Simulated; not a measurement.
## Run report: Ga3AsP2, single-point calculation

System: Ga3AsP2 (I-4m2, 6 atoms in the cell).
Method: DFT, r2SCAN, plane waves, PAW.

The structure was built on a prototype by a generator; it need not be a known phase. The run did not end well. The geometry comes from this level: r2SCAN.

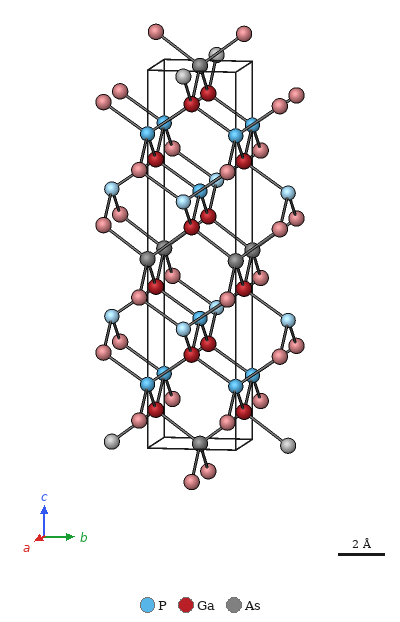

Fig. 1: The structure as given in the input (ball-and-stick view of the cell 2 times as large as that of the calculation, set on its symmetry axes, seen slightly off an axis; neighbours outside the cell are drawn fainter). An atom can appear more than once, as a periodic image.

**The input**
```yaml
crystal:
  lattice:
    - [-1.9521834641, 1.9521834641, 8.2840718358]
    - [1.9521834641, -1.9521834641, 8.2840718358]
    - [1.9521834641, 1.9521834641, -8.2840718358]
  atoms:
    - { symbol: P, position: [0.1685373031, 0.1685373031, 0.0] }
    - { symbol: Ga, position: [0.75, 0.25, 0.5] }
    - { symbol: P, position: [0.8314626969, 0.8314626969, 0.0] }
    - { symbol: Ga, position: [0.4127930492, 0.9127930492, 0.5] }
    - { symbol: As, position: [0.5, 0.5, 0.0] }
    - { symbol: Ga, position: [0.0872069508, 0.5872069508, 0.5] }
kpoints:
  mp_grid: { grid: [8, 8, 8] }
hamiltonian:
  xc: r2scan
scf:
  occupations: { method: fixed }
dielectric: {}
```

Machine: 4 threads of AMD EPYC (Zen 5), 32 GiB of memory available, shared host.

Command:
```bash
dft run input.yaml --threads 4 --pin off --max-ram 6451MiB --backend cpu --events-out ev --progress --plain --runs-dir out
```

**Log**
```
Engine: dft, x86_64-unknown-linux-gnu
Pseudopotentials: kind: paw
Pseudopotential: P, paw, valence charge 5, recommended cutoff 500 eV (meta_gga), P.paw
Pseudopotential: Ga, paw, valence charge 13, recommended cutoff 500 eV (meta_gga), Ga.paw
Pseudopotential: As, paw, valence charge 15, recommended cutoff 500 eV (meta_gga), As.paw
Functional definition: r2SCAN
  parameter k0 = 0.174
  parameter k1 = 0.065
  parameter a1 = 4.9479
  exchange = r2scan_x(k0 = k0, k1 = k1, a1 = a1)
  correlation = r2scan_c
Crystal: 6 atoms, lattice volume = 126.283 Å³
Basis set: ecut = 500 eV, 3183 PW (Γ), exchange–correlation on 256×256×256 points (64 copies of the dense FFT grid, shifted against one another)
Bands: 39, of which v1, the nominal top of the filled ones, is band 32 counted from 1 (31 counted from 0)
Symmetry: 8 space group operations
k-points: 150 of 512 (irreducible under 2 space group operations, time reversal used)
Non-local potential: P, projectors of the file, l = 0: 2, l = 1: 2, l = 2: 2
Non-local potential: Ga, projectors of the file, l = 0: 2, l = 1: 2, l = 2: 3, l = 3: 1
Non-local potential: As, projectors of the file, l = 0: 2, l = 1: 2, l = 2: 3, l = 3: 1
PAW form: soft (Blöchl's): semilocal exchange-correlation on the pseudo side does not see the compensation charge
PAW frozen core: P, regenerated for the run's functional (the file was generated under x = pbe(κ = 0.804, μ = 0.2195149727645171), c = pbe(β = 0.06672455060314922))
PAW frozen core: Ga, regenerated for the run's functional (the file was generated under x = pbe(κ = 0.804, μ = 0.2195149727645171), c = pbe(β = 0.06672455060314922))
PAW frozen core: As, regenerated for the run's functional (the file was generated under x = pbe(κ = 0.804, μ = 0.2195149727645171), c = pbe(β = 0.06672455060314922))
PAW one-centre angular grid: P, 302 points (default); XC on 160 Gauss nodes
PAW one-centre angular grid: Ga, 590 points (default); XC on 160 Gauss nodes
PAW one-centre angular grid: As, 590 points (default); XC on 160 Gauss nodes
Initial density: superposition of atomic densities (neutral atoms: chi_scale 0, normalization atom), corrected by the library's trained network
Initial wavefunctions: pseudopotential atomic-orbital guess
Functional: x = r2scan, c = r2scan; τ floored in thin density (d = 2e-4 eV/Å³)
SCF iter   1: F=—  HF=-17756.659797 eV  |F-HF|=—  |Δ(HF+E_count)|=         —  Δρ=8.52e-3  dr2=5.39e-2  dr2_τ=1.85e-2  ethr=1.77e-3  ⟨swp⟩=5.0  Hψ=20483  notcnv=0  defer=648
preconditioner: auto → Resta (q_TF=auto, 2.436 Å⁻¹)  ε∞=3.6  [insulator: Δε(μ)=1.704 eV  Ē_g=14.981 eV  n_scr=34 (ndim 8)  ℏωp=24.3 eV  f_vac=0.031  ε∞_Penn≈3.6]
SCF iter   2: F=—  HF=-17756.684470 eV  |F-HF|=—  |Δ(HF+E_count)|=   2.47e-2  Δρ=2.00e-3  dr2=3.57e-3  dr2_τ=2.56e-4  ethr=8.43e-5  ⟨swp⟩=3.0  Hψ=12469  notcnv=0  defer=748
SCF iter   3: F=—  HF=-17756.683091 eV  |F-HF|=—  |Δ(HF+E_count)|=   1.38e-3  Δρ=1.86e-3  dr2=1.98e-3  dr2_τ=2.68e-5  ethr=5.58e-6  ⟨swp⟩=2.0  Hψ=9923  notcnv=0  defer=750
SCF iter   4: F=—  HF=-17756.683358 eV  |F-HF|=—  |Δ(HF+E_count)|=   2.67e-4  Δρ=3.03e-4  dr2=1.10e-4  dr2_τ=2.34e-6  ethr=3.09e-6  ⟨swp⟩=2.2  Hψ=7790  notcnv=0  defer=750
SCF iter   5: F=—  HF=-17756.683360 eV  |F-HF|=—  |Δ(HF+E_count)|=   1.35e-6  Δρ=8.42e-5  dr2=1.02e-5  dr2_τ=4.12e-7  ethr=1.72e-7  ⟨swp⟩=2.0  Hψ=10372  notcnv=0  defer=745
SCF iter   6: F=—  HF=-17756.683362 eV  |F-HF|=—  |Δ(HF+E_count)|=   2.57e-6  Δρ=3.67e-5  dr2=2.29e-6  dr2_τ=7.58e-8  ethr=1.60e-8  ⟨swp⟩=2.3  Hψ=10447  notcnv=0  defer=738
SCF iter   7: F=—  HF=-17756.683410 eV  |F-HF|=—  |Δ(HF+E_count)|=   4.82e-5  Δρ=7.69e-6  dr2=1.01e-7  dr2_τ=1.83e-9  ethr=3.58e-9  ⟨swp⟩=2.9  Hψ=10306  notcnv=0  defer=739
SCF iter   8: F=—  HF=-17756.683410 eV  |F-HF|=—  |Δ(HF+E_count)|=   4.10e-8  Δρ=4.70e-6  dr2=2.19e-8  dr2_τ=5.14e-10  ethr=1.58e-10  ⟨swp⟩=2.0  Hψ=9626  notcnv=0  defer=739
SCF iter   9: F=—  HF=-17756.683410 eV  |F-HF|=—  |Δ(HF+E_count)|=   1.81e-8  Δρ=1.21e-6  dr2=2.04e-9  dr2_τ=1.06e-10  ethr=3.43e-11  ⟨swp⟩=2.0  Hψ=9612  notcnv=0  defer=739
SCF iter  10: F=—  HF=-17756.683410 eV  |F-HF|=—  |Δ(HF+E_count)|=  6.73e-10  Δρ=2.69e-7  dr2=1.12e-10  dr2_τ=1.43e-12  ethr=3.19e-12  ⟨swp⟩=2.0  Hψ=10350  notcnv=0  defer=739
SCF iter  11: F=-17756.683410 eV  HF=-17756.683410 eV  |F-HF|=3.64e-12  |Δ(HF+E_count)|=  8.00e-11  Δρ=5.69e-8  dr2=5.82e-12  dr2_τ=1.20e-13  ethr=1.00e-12  ⟨swp⟩=10.7  Hψ=22164  notcnv=0
SCF 1 converged in 11 iterations: F = -17756.683410 eV  dr2 = 5.82e-12
  greatest PAW one-centre occupation: 0.999 electrons in one spin orbital (limit 2), on the As atom at site 4 (counted from 0), in its partial waves of l = 2
NSCF: frozen V_eff on 2 k-points
DFPT response loops at Γ: preconditioner auto → Resta (q_TF=auto, 2.436 Å⁻¹)  ε∞=5.9 (no band partly filled); β = 1.00, the filter's whole step (`scf.mixing.beta` (0.50) is not read by the response loops at its default; to damp them type it under 1.00, their step now; it binds the ground state too); Broyden in place of MSR1
── the response to a field inside a basis, on 8×8×10 k-points: an SCF that follows is theirs, and a resumed run solves both again ──
Bands: 33, of which v1, the nominal top of the filled ones, is band 32 counted from 1 (31 counted from 0)
k-points: 180 of 640 (irreducible under 2 space group operations, time reversal used)
Initial density: handed on by an earlier stage of this run
Initial wavefunctions: pseudopotential atomic-orbital guess (no wavefunctions were taken with the density)
Eigensolver: Dense (180 Hₖ)
SCF iter   1: F=—  HF=-17756.546798 eV  |F-HF|=—  |Δ(HF+E_count)|=         —  Δρ=3.44e-4  dr2=7.08e-5  dr2_τ=6.77e-6  ethr=1.00e-1
preconditioner: auto → Resta (q_TF=auto, 2.436 Å⁻¹)  ε∞=4.3  [insulator: Δε(μ)=1.812 eV  Ē_g=13.342 eV  n_scr=34 (ndim 8)  ℏωp=24.3 eV  f_vac=0.026  ε∞_Penn≈4.3]
SCF iter   2: F=—  HF=-17756.546840 eV  |F-HF|=—  |Δ(HF+E_count)|=   4.19e-5  Δρ=1.77e-4  dr2=2.04e-5  dr2_τ=1.03e-6  ethr=1.11e-7
SCF iter   3: F=—  HF=-17756.546859 eV  |F-HF|=—  |Δ(HF+E_count)|=   1.84e-5  Δρ=8.91e-5  dr2=6.44e-6  dr2_τ=2.10e-7  ethr=3.19e-8
SCF iter   4: F=—  HF=-17756.546863 eV  |F-HF|=—  |Δ(HF+E_count)|=   4.69e-6  Δρ=1.33e-5  dr2=3.41e-7  dr2_τ=4.90e-9  ethr=1.01e-8
SCF iter   5: F=-17756.546863 eV  HF=-17756.546863 eV  |F-HF|=1.37e-8  |Δ(HF+E_count)|=   5.69e-8  Δρ=4.87e-6  dr2=3.29e-8  dr2_τ=7.80e-10  ethr=5.33e-10
SCF 1 converged in 5 iterations: F = -17756.546863 eV  dr2 = 3.29e-8
DFPT response loops at Γ: preconditioner auto → Resta (q_TF=auto, 2.436 Å⁻¹)  ε∞=5.8 (no band partly filled); β = 1.00, the filter's whole step (`scf.mixing.beta` (0.50) is not read by the response loops at its default; to damp them type it under 1.00, their step now; it binds the ground state too); Broyden in place of MSR1
```

**What the run reported**

- outcome: stopped at the time limit
- space group (tolerance 0.01 Å): I-4m2 (119)
- wall time: 4.6 min (CPU time 18 min)
- peak memory: 5.7 GiB

**What went wrong**

The run was cut off by its time limit, so the output is incomplete.
